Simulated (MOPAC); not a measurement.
# PM6-D3H4 run of C2H8OSSi (SMILES [SiH3]OCCS)

Aim: the vertical ionisation energy of C2H8OSSi at PM6-D3H4, from 2 runs. 

The results are computed with MOPAC 23.2.5.

1 further run of the same task is left out (set aside as unsound or not needed).

## (1) The molecule

C2H8OSSi has 13 atoms, charge 0, and is taken as a singlet. As SMILES, `[SiH3]OCCS`. Geometry: optimised at PM6-D3H4. This is one conformer, not always the lowest.

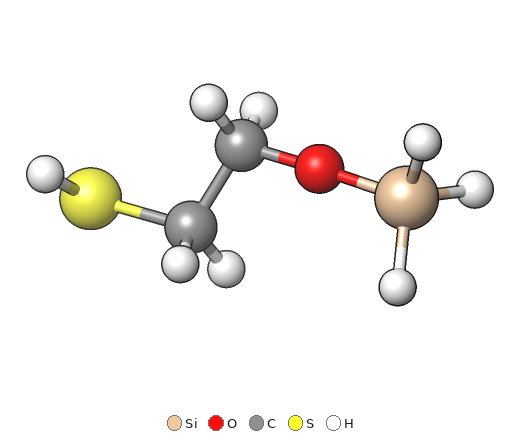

Viewed from a chosen angle; silicon light orange, oxygen red, carbon grey, sulfur yellow, hydrogen white.

## (2) Vibrational wavenumbers at PM6-D3H4

File calc.mop:

```
PM6-D3H4 CHARGE=0 THERMO FORCE SINGLET AUX(PRECISION=6) THREADS=1
C2H8OSSi frequencies
[SiH3]OCCS
Si -1.870457 1 -0.632896 1 1.323188 1
O -0.658789 1 0.097873 1 0.606901 1
C 0.428181 1 0.709965 1 -0.040401 1
C 1.170095 1 -0.367218 1 -0.826274 1
S 2.594247 1 0.393820 1 -1.649695 1
H -1.549510 1 -0.766507 1 2.744829 1
H -3.068047 1 0.187149 1 1.134765 1
H -2.041679 1 -1.948829 1 0.705513 1
H 1.058055 1 1.149463 1 0.773228 1
H -0.018589 1 1.491010 1 -0.703274 1
H 0.492361 1 -0.868379 1 -1.556217 1
H 1.577339 1 -1.146935 1 -0.132927 1
H 1.977678 1 0.953569 1 -2.711228 1
```

Command:

```
$ mopac calc.mop
```

calc.out:

```text
MOPAC v23.2.5
PM6-D3H4 CALCULATION RESULTS
[...]
           Empirical Formula: C2 H8 O Si S  =    13 atoms
      MOLECULAR POINT GROUP   :   C1
[...]
 DIPOLE           X         Y         Z       TOTAL
 POINT-CHG.     0.824    -0.238     0.976     1.300
 HYBRID         0.254     0.157    -0.022     0.299
 SUM            1.078    -0.081     0.954     1.442
          GRADIENT NORM =   0.07531
[...]
          ZERO POINT ENERGY      55.628 KCAL/MOL
[...]
 FREQUENCY            48.39         C  4 -- S  5         +22.1% (999.0%)      0.0%
[...]
 FREQUENCY            62.44         Si 1 -- H  7         +20.5% (608.4%)      0.8%
[...]
 FREQUENCY          2639.99         C  3 -- H  9         +26.8% ( 53.8%)     98.3%
[...]
 FREQUENCY          2696.78         S  5 -- H 13         +99.3% ( 99.7%)    100.0%
[...]
 FREQUENCY          2735.85         C  3 -- H 10         +49.6% ( 68.6%)     97.8%
[...]
 FREQUENCY          2762.38         C  4 -- H 11         +51.2% ( 69.4%)     98.2%
[...]
   TEMP. (K)   PARTITION FUNCTION   H.O.F.    ENTHALPY  HEAT CAPACITY ENTROPY
                                   KCAL/MOL   CAL/MOLE    CAL/K/MOL  CAL/K/MOL
 298.00  VIB.     0.3669D+03                  3415.3505    21.2587    23.1954
         ROT.     0.2237D+06                   888.2803     2.9808    27.4594
         INT.     0.8207D+08                  4303.6308    24.2395    50.6547
         TRA.     0.1089D+28                  1480.4672     4.9680    39.9515
         TOT.                      -69.592    5784.0980    29.2075    90.6062
 200.00  VIB.     0.5174D+02                  1656.7721    14.7361    16.1260
         ROT.     0.1230D+06                   596.1613     2.9808    26.2707
[...]
           FORCE CONSTANT IN CARTESIAN COORDINATES (Millidynes/A)
    ATOM   CHEMICAL       X               Y               Z
   NUMBER   SYMBOL  FORCE CONSTANT  FORCE CONSTANT  FORCE CONSTANT
      1      Si        6.275260        4.580859        4.576265
      2       O        8.525181        1.055940        0.963579
      3       C        6.538133        7.032744        6.470315
      4       C        5.179043        6.646889        6.102690
      5       S        3.860311        0.630975        4.275730
      6       H        0.539350        0.362302        2.344980
      7       H        0.533437        1.556151        1.159196
      8       H        0.540635        2.145410        0.566289
      9       H        1.113558        1.228046        3.211180
     10       H        1.134549        1.785593        2.649857
[...]
 * JOB ENDED NORMALLY *
[...]
```

Run time: 0.66 s. Hardware: 1 thread of Arm Neoverse N1, shared host.

## (3) The doublet cation: a single-point energy at PM6-D3H4

File c2h8ossi.mop:

```
PM6-D3H4 1SCF CHARGE=1 DISP AUX(PRECISION=9) THREADS=1
C2H8OSSi energy

Si    -1.870457 1    -0.632896 1     1.323188 1
O     -0.658789 1     0.097873 1     0.606901 1
C      0.428181 1     0.709965 1    -0.040401 1
C      1.170095 1    -0.367218 1    -0.826274 1
S      2.594247 1     0.393820 1    -1.649695 1
H     -1.549510 1    -0.766507 1     2.744829 1
H     -3.068047 1     0.187149 1     1.134765 1
H     -2.041679 1    -1.948829 1     0.705513 1
H      1.058055 1     1.149463 1     0.773228 1
H     -0.018589 1     1.491010 1    -0.703274 1
H      0.492361 1    -0.868379 1    -1.556217 1
H      1.577339 1    -1.146935 1    -0.132927 1
H      1.977678 1     0.953569 1    -2.711228 1
```

Command:

```
$ mopac c2h8ossi.mop
```

c2h8ossi.out:

```text
MOPAC v23.2.5
PM6-D3H4 CALCULATION RESULTS
[...]
           Empirical Formula: C2 H8 O Si S  =    13 atoms
      MOLECULAR POINT GROUP   :   C1
[...]
     SCF FIELD WAS ACHIEVED
[...]
                              SUM =        139.03173 KCAL/MOL = FINAL HEAT OF FORMATION
          TOTAL ENERGY            =       -884.80661 EV
          ELECTRONIC ENERGY       =      -3166.37791 EV
          CORE-CORE REPULSION     =       2281.57130 EV
          COSMO AREA              =        154.77 SQUARE ANGSTROMS
          COSMO VOLUME            =        148.69 CUBIC ANGSTROMS
          IONIZATION POTENTIAL    =         13.575985 EV
          ALPHA SOMO LUMO (EV)    =        -13.578 -6.537
          BETA  SOMO LUMO (EV)    =        -13.576 -8.635
          NO. OF ALPHA ELECTRONS  =         16
          NO. OF BETA  ELECTRONS  =         15
          MOLECULAR WEIGHT        =        108.2301         POINT GROUP:  C1
[...]
                             CARTESIAN COORDINATES
   1   Si       -1.870457000    -0.632896000     1.323188000
   2    O       -0.658789000     0.097873000     0.606901000
   3    C        0.428181000     0.709965000    -0.040401000
   4    C        1.170095000    -0.367218000    -0.826274000
   5    S        2.594247000     0.393820000    -1.649695000
   6    H       -1.549510000    -0.766507000     2.744829000
   7    H       -3.068047000     0.187149000     1.134765000
   8    H       -2.041679000    -1.948829000     0.705513000
   9    H        1.058055000     1.149463000     0.773228000
  10    H       -0.018589000     1.491010000    -0.703274000
  11    H        0.492361000    -0.868379000    -1.556217000
  12    H        1.577339000    -1.146935000    -0.132927000
  13    H        1.977678000     0.953569000    -2.711228000
[...]
              NET ATOMIC CHARGES AND DIPOLE CONTRIBUTIONS
  ATOM NO.   TYPE          CHARGE      No. of ELECS.   s-Pop       p-Pop       d-Pop
    1         Si           0.292231        3.7078     1.16561     1.64482     0.89734
    2          O          -0.520042        6.5200     1.60830     4.91174
    3          C           0.129490        3.8705     1.09912     2.77139
    4          C          -0.528185        4.5282     1.14995     3.37823
    5          S           0.693451        5.3065     1.88992     3.21946     0.19717
    6          H          -0.010268        1.0103     1.01027
    7          H          -0.008005        1.0080     1.00800
    8          H          -0.020615        1.0206     1.02062
    9          H           0.155293        0.8447     0.84471
   10          H           0.149197        0.8508     0.85080
   11          H           0.246245        0.7538     0.75375
   12          H           0.248264        0.7517     0.75174
[...]
 DIPOLE           X         Y         Z       TOTAL
 POINT-CHG.     8.564     2.118    -6.792    11.134
 HYBRID         0.361    -0.170    -0.264     0.478
 SUM            8.924     1.948    -7.056    11.543
[...]
                    (S**2)  =    0.761694
[...]
 * JOB ENDED NORMALLY *
[...]
```

Run time: 0.06 s. Hardware: 1 thread of Arm Neoverse N1, shared host.

## (4) Outcome

Level: PM6-D3H4.

```
                                          quantity           value
                run 2, PM6-D3H4: heat of formation  -69.6 kcal/mol
       run 2, PM6-D3H4: lowest harmonic wavenumber         48 cm⁻¹
      run 2, PM6-D3H4: highest harmonic wavenumber       2762 cm⁻¹
                run 2, PM6-D3H4: zero-point energy    232.7 kJ/mol
                      doublet cation: total energy    -32.51604 Eh
        doublet cation: HOMO energy (over α and β)       -13.58 eV
        doublet cation: LUMO energy (over α and β)        -8.63 eV
                 doublet cation: dispersion energy    -4.56 kJ/mol
                 doublet cation: heat of formation  139.0 kcal/mol
                              doublet cation: ⟨S²⟩           0.762
vertical ionisation energy (to the doublet cation)        9.047 eV
```

Removing an electron at fixed nuclei costs 9.05 eV (209 kcal/mol). All 33 modes (run 2, PM6-D3H4) are real, so the shape is a minimum at this level.
